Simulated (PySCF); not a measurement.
# C₂H₈O₃Si₂: runs on many settings

Aim: see how C₂H₈O₃Si₂ (`O=C(CO[SiH3])O[SiH3]`) answers to the choice of functional, basis, grid and SCF options.

Programs: PySCF 2.14.0, with density-fitted response routines of our own. Each step states its level of theory. These are calculated values for one molecule in the gas phase, unless marked as measured. Atoms count from 0, in the outputs and in this text.

## 1. The molecule as given

15 atoms, charge 0, multiplicity 1; geometry from: GFN2-xTB.

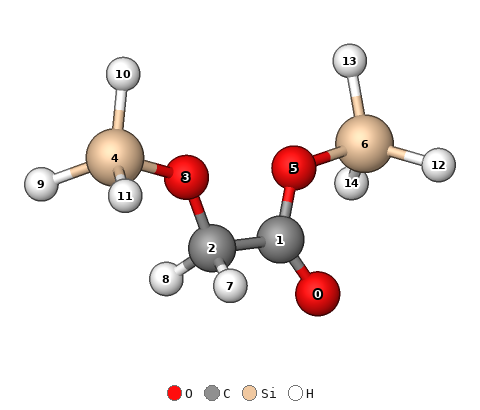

The starting geometry (oxygen red, carbon grey, silicon light orange, hydrogen white), atoms numbered.

## 2. NMR shieldings: PBE0/pcSseg-1

What the job is given:

```
{"job": {"kind": "nmr", "xc": "PBE0", "basis": "pcSseg-1"}, "charge": 0, "multiplicity": 1}
O      1.148114    -1.000400     1.639046
C      0.641421    -0.524568     0.656767
C     -0.851776    -0.248943     0.556122
O     -1.158808     0.483572    -0.575381
Si    -2.603771     0.984207    -1.117706
O      1.313668    -0.211947    -0.423670
Si     2.956988    -0.442227    -0.566845
H     -1.160719     0.274405     1.470575
H     -1.361933    -1.223082     0.549469
H     -3.486981    -0.155496    -1.385612
H     -2.162520     1.686657    -2.308174
H     -3.264892     1.839089    -0.126492
H      3.636045     0.368572     0.436767
H      3.105167     0.040260    -1.931439
H      3.245584    -1.862109    -0.400996
```

Method: GIAO PBE0/pcSseg-1 NMR shielding, non-relativistic, gas phase.

The run is started by

```
OMP_NUM_THREADS=1 python probes_run.py task.json out
```

One launch serves the whole session: the jobs run in the order shown.

What it wrote:

```text
coarse grid: 13640 points
cycle   1  E = -884.8130518110  dE =  1.052e+00  |g| = 1.101e+00  |ddm| = 3.489e+00
cycle   2  E = -884.4153565187  dE =  3.977e-01  |g| = 1.842e+00  |ddm| = 2.098e+00
cycle   3  E = -885.0184763543  dE = -6.031e-01  |g| = 2.269e-01  |ddm| = 1.422e+00
cycle   4  E = -885.0258061138  dE = -7.330e-03  |g| = 1.124e-01  |ddm| = 2.172e-01
cycle   5  E = -885.0279722821  dE = -2.166e-03  |g| = 1.662e-02  |ddm| = 7.665e-02
cycle   6  E = -885.0280168620  dE = -4.458e-05  |g| = 6.462e-03  |ddm| = 1.643e-02
cycle   7  E = -885.0280235493  dE = -6.687e-06  |g| = 1.452e-03  |ddm| = 4.657e-03
final grid: 122872 points
cycle   8  E = -885.0988561548  dE = -6.625e-06  |g| = 1.315e-02  |ddm| = 1.818e-02
cycle   9  E = -885.0988083891  dE =  4.777e-05  |g| = 2.116e-02  |ddm| = 2.022e-02
cycle  10  E = -885.0988838992  dE = -7.551e-05  |g| = 2.089e-03  |ddm| = 1.294e-02
cycle  11  E = -885.0988846421  dE = -7.429e-07  |g| = 3.790e-04  |ddm| = 1.447e-03
cycle  12  E = -885.0988846681  dE = -2.600e-08  |g| = 8.504e-05  |ddm| = 3.666e-04
cycle  13  E = -885.0988846697  dE = -1.547e-09  |g| = 2.308e-05  |ddm| = 8.875e-05
cycle  14  E = -885.0988846698  dE = -1.019e-10  |g| = 6.828e-06  |ddm| = 2.152e-05
converged SCF energy = -885.0988846698

GIAO shielding tensors (ppm)
atom      isotropic    diamagn.    paramagn.     s11        s22        s33       span
  0 O      -97.884     401.310    -499.194   -337.912   -246.672    290.932    628.843
  1 C        9.493     250.710    -241.217    -85.035     38.731     74.784    159.819
  2 C      119.263     243.488    -124.224     94.869    104.843    158.079     63.209
  3 O      327.714     399.689     -71.975    283.541    333.059    366.543     83.003
  4 Si     385.564     880.116    -494.552    342.858    343.943    469.892    127.034
  5 O      148.412     400.050    -251.638     -4.723    200.581    249.377    254.100
  6 Si     387.745     879.994    -492.250    359.024    360.296    443.913     84.889
  7 H       27.378      29.275      -1.898     22.833     27.293     32.007      9.175
  8 H       27.392      28.934      -1.542     23.187     27.240     31.749      8.561
  9 H       26.764      28.779      -2.015     23.667     24.916     31.709      8.041
 10 H       26.759      29.665      -2.906     22.785     25.560     31.934      9.150
 11 H       26.765      28.775      -2.010     23.609     24.904     31.782      8.173
 12 H       26.703      28.936      -2.233     23.465     25.031     31.612      8.146
 13 H       27.025      29.555      -2.531     23.297     26.193     31.585      8.288
 14 H       26.691      28.755      -2.065     23.463     25.055     31.554      8.091
```

It took 22 s on 1 thread of Intel Xeon Platinum 8488C, shared host; peak memory 0.78 GiB.

The references, computed at this level on geometries of the same kind, shield at (ppm): 1H TMS 31.72, 13C TMS 186.9, 29Si TMS 349.2, 17O H2O 336.1. Their shielding less the atom's gives the shift. The references are single molecules in the gas phase, so shifts against H2O, NH3, PH3, H3PO4 or CFCl3 are not on the usual liquid scales and can be off by tens of ppm. Atoms listed in one row are averaged.

```csv
atoms,environment,σ (ppm),δ (ppm),δ scaled to CDCl3
C1,carbonyl carbon,9.5,177.4,171.3
C2,"sp3 CH2 bonded to O, α to a carbonyl",119.3,67.7,64.1
"H9, H10, H11",hydrogen on a silicon bonded to O,26.76,4.95,–
"H12, H13, H14",hydrogen on a silicon bonded to O,26.81,4.91,–
"H7, H8","hydrogen on an sp3 CH2 bonded to O, α to a carbonyl",27.38,4.33,4.19
O0,carbonyl oxygen,-97.9,434.0,–
O5,"oxygen bonded to C, Si",148.4,187.7,–
O3,"oxygen bonded to C, Si",327.7,8.4,–
Si4,"silicon bonded to O, 3 H",385.6,-36.4,–
Si6,"silicon bonded to O, 3 H",387.7,-38.6,–
```

The scaled column applies a straight-line fit of computed shieldings to shifts measured in CDCl3 (root-mean-square error 0.16 ppm for H, 1.9 ppm for C).

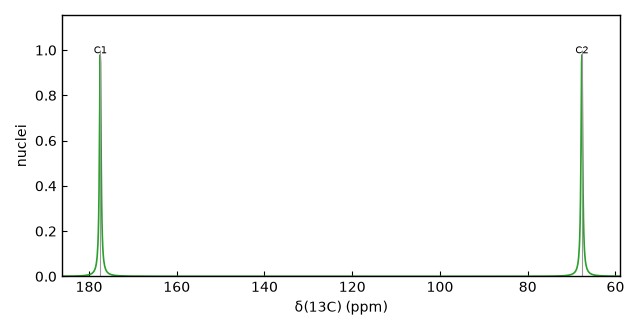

13C lines at the computed shifts, without couplings. Lines are broadened to a width of 0.44 ppm (Lorentzian).

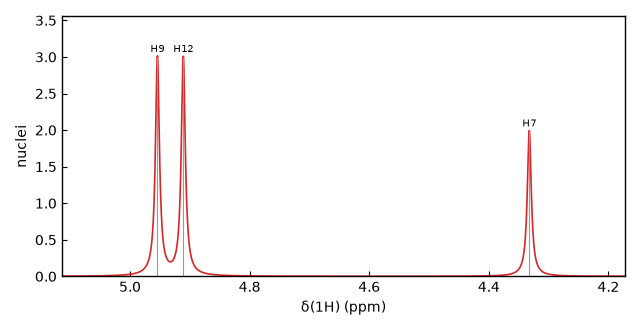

1H lines at the computed shifts, without couplings. Lines are broadened to a width of 0.01 ppm (Lorentzian).

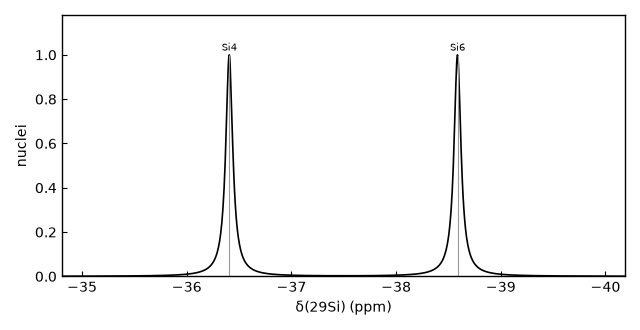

29Si lines at the computed shifts, without couplings. Lines are broadened to a width of 0.08 ppm (Lorentzian).

The run also stored atomic charges by several schemes (e):

| atoms | Mulliken | IAO | Hirshfeld | ESP fit |
| --- | --- | --- | --- | --- |
| O0 | -0.42 | -0.47 | -0.26 | -0.60 |
| C1 | 0.44 | 0.53 | 0.22 | 0.88 |
| C2 | 0.12 | -0.10 | 0.01 | -0.25 |
| O3 | -0.62 | -0.63 | -0.22 | -0.35 |
| Si4 | 0.70 | 0.88 | 0.39 | 0.62 |
| O5 | -0.55 | -0.56 | -0.18 | -0.49 |
| Si6 | 0.68 | 0.86 | 0.40 | 0.57 |

IAO charges:

O0 -0.47; C1 0.53; C2 -0.10; O3 -0.63; Si4 0.88; O5 -0.56; Si6 0.86; H7 0.15; H8 0.15; H9 -0.16; H10 -0.12; H11 -0.16; H12 -0.13; H13 -0.12; H14 -0.13

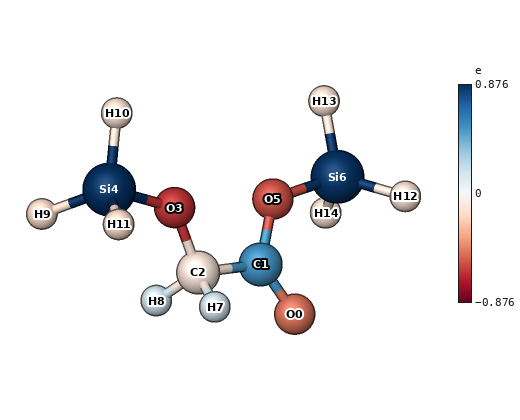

IAO charges, as colours on the atoms.

Mayer bond orders: O0–C1 1.93, C1–C2 0.96, C2–O3 0.92, O3–Si4 0.95, C1–O5 1.12, O5–Si6 0.83.

## 3. Ultraviolet spectrum: PBE0/def2-SVPD

Same as in step 2 but for these lines:

```diff
@@ -1,2 +1,2 @@
-{"job": {"kind": "nmr", "xc": "PBE0", "basis": "pcSseg-1"}, "charge": 0, "multiplicity": 1}
+{"job": {"kind": "uv", "xc": "PBE0", "basis": "def2-SVPD", "nstates": 6, "ntriplets": 2}, "charge": 0, "multiplicity": 1}
 O      1.148114    -1.000400     1.639046
```

Method: TDDFT PBE0/def2-SVPD, vertical, gas phase, core orbitals frozen in the response.

What it wrote:

```text
coarse grid: 13640 points
cycle   1  E = -884.4244635766  dE =  1.006e+00  |g| = 1.047e+00  |ddm| = 5.338e+00
cycle   2  E = -884.0173175991  dE =  4.071e-01  |g| = 1.802e+00  |ddm| = 3.530e+00
cycle   3  E = -884.6227345935  dE = -6.054e-01  |g| = 2.104e-01  |ddm| = 2.396e+00
cycle   4  E = -884.6290388737  dE = -6.304e-03  |g| = 1.102e-01  |ddm| = 3.244e-01
cycle   5  E = -884.6312704020  dE = -2.232e-03  |g| = 1.548e-02  |ddm| = 1.294e-01
cycle   6  E = -884.6313119061  dE = -4.150e-05  |g| = 6.658e-03  |ddm| = 2.713e-02
cycle   7  E = -884.6313195227  dE = -7.617e-06  |g| = 1.243e-03  |ddm| = 8.333e-03
final grid: 122872 points
cycle   8  E = -884.7614383637  dE = -8.039e-06  |g| = 1.197e-02  |ddm| = 9.967e-02
cycle   9  E = -884.7613931742  dE =  4.519e-05  |g| = 1.976e-02  |ddm| = 3.192e-02
cycle  10  E = -884.7614634893  dE = -7.032e-05  |g| = 1.873e-03  |ddm| = 2.085e-02
cycle  11  E = -884.7614641290  dE = -6.396e-07  |g| = 2.726e-04  |ddm| = 2.001e-03
cycle  12  E = -884.7614641444  dE = -1.545e-08  |g| = 7.906e-05  |ddm| = 5.146e-04
cycle  13  E = -884.7614641458  dE = -1.343e-09  |g| = 2.687e-05  |ddm| = 1.488e-04
cycle  14  E = -884.7614641459  dE = -1.519e-10  |g| = 7.903e-06  |ddm| = 4.287e-05
converged SCF energy = -884.7614641459

Static polarisability (au): isotropic 85.624, principal 71.729 86.424 98.717

Singlet excitations
state   eV       nm        f      main configurations
  1   5.8213    213.0   0.00073   H->L 0.56, H->L+1 0.36
  2   6.8868    180.0   0.00682   H-1->L 0.61, H-1->L+2 0.14, H->L 0.09
  3   7.0048    177.0   0.01794   H->L+1 0.44, H->L 0.28, H-1->L+1 0.10
  4   7.1910    172.4   0.01222   H-1->L+1 0.62, H-1->L 0.22
  5   7.4035    167.5   0.02900   H->L+2 0.82
  6   7.6656    161.7   0.00056   H-1->L+2 0.55, H-1->L+1 0.15

Triplet excitations (Tamm-Dancoff, eV): 5.3009 6.0748
```

It took 34 s on 1 thread of Intel Xeon Platinum 8488C, shared host; peak memory 0.89 GiB.

The orbitals next to the gap, with their largest atomic shares:

| orbital | eV | atoms |
| --- | --- | --- |
| HOMO−3 | -9.36 | O3 24 %, Si4 17 %, H10 13 % |
| HOMO−2 | -9.29 | O5 25 %, O0 21 %, Si6 12 % |
| HOMO−1 | -8.46 | O3 46 %, Si4 13 %, C2 9 % |
| HOMO | -8.21 | O0 56 %, O3 11 %, C1 9 % |
| LUMO | -0.25 | C1 21 %, O0 15 %, Si4 12 % |
| LUMO+1 | -0.10 | C1 19 %, Si6 16 %, O0 13 % |
| LUMO+2 | 0.19 | Si6 24 %, Si4 22 %, H11 7 % |

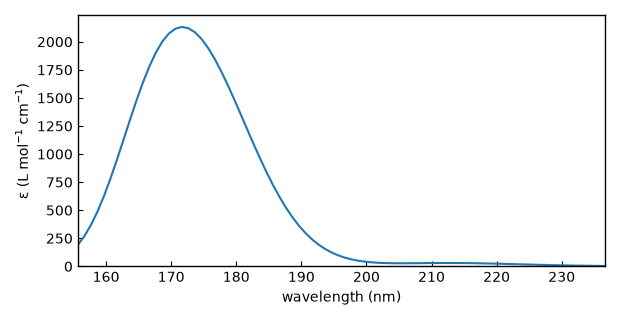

Absorption spectrum: each of the 6 states is a Gaussian band of 0.4 eV half-width at 1/e. Beyond the last state computed it falls off for lack of states.

Further results of this job:

| property | computed |
| --- | --- |
| dipole moment (D) | 1.50 |
| polarisability (Å³) | 12.69 |
| HOMO–LUMO gap (eV) | 7.97 |
| −ε(HOMO) (eV) | 8.21 |

(Part 1 of 2 ends here.)
